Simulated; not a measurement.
Consider C2H3AlO.

```xyz
7

C     0.2618   -0.4084   -1.1210
C     0.4648   -0.1741   -2.3070
Al   -0.0364   -0.7961    0.7289
O    -1.1258    0.1417    1.6378
H    -1.6411    0.8869    1.3174
H     0.6869   -1.9663    1.4878
H     0.6435    0.0313   -3.3486
```

Geometry: r2SCAN-D4/def2-SVP.

Method: isolated molecule in a Gaussian basis; Kohn-Sham density functional theory, functional PBE0.

**What will maps of the electron density and electron localisation function show?**

C–C (1.23 Å): ρ is about 2.8 e/Å³ halfway; the ELF peaks at about 0.85 between the atoms (a short, multiple covalent bond).
Al–O (1.70 Å): the density is about 0.9 e/Å³ at the midpoint; the ELF peaks at about 0.85 in the valence shell of O, 0.6 Å from its nucleus, and is about 0.45 at the midpoint.
C–Al (1.91 Å): ρ at the midpoint is about 0.73 e/Å³; the ELF peaks at about 0.95 between the atoms (a shared but strongly polarised pair).
O–H (0.96 Å): the density is about 3.7 e/Å³ at the midpoint; the ELF climbs to about 1 towards the hydrogen, as it does in any bond to H; a covalent bond by its length.

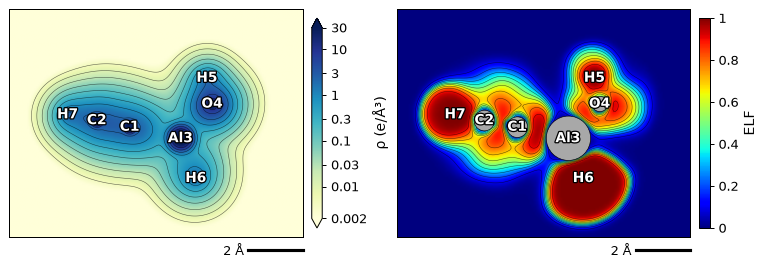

Computed electron density and electron localisation function on the molecular plane, in this order. Grey discs cover the atomic cores in the ELF map. 

The run behind this (7 atoms in its input) took 5.4 s on one thread of Intel Xeon Platinum 8488C (Sapphire Rapids). Command: `dft run input.yaml --threads 1 --pin off --max-ram 2610MiB --events-out events.jsonl --progress --plain --runs-dir runs`. The host was shared, and the program was a development build.
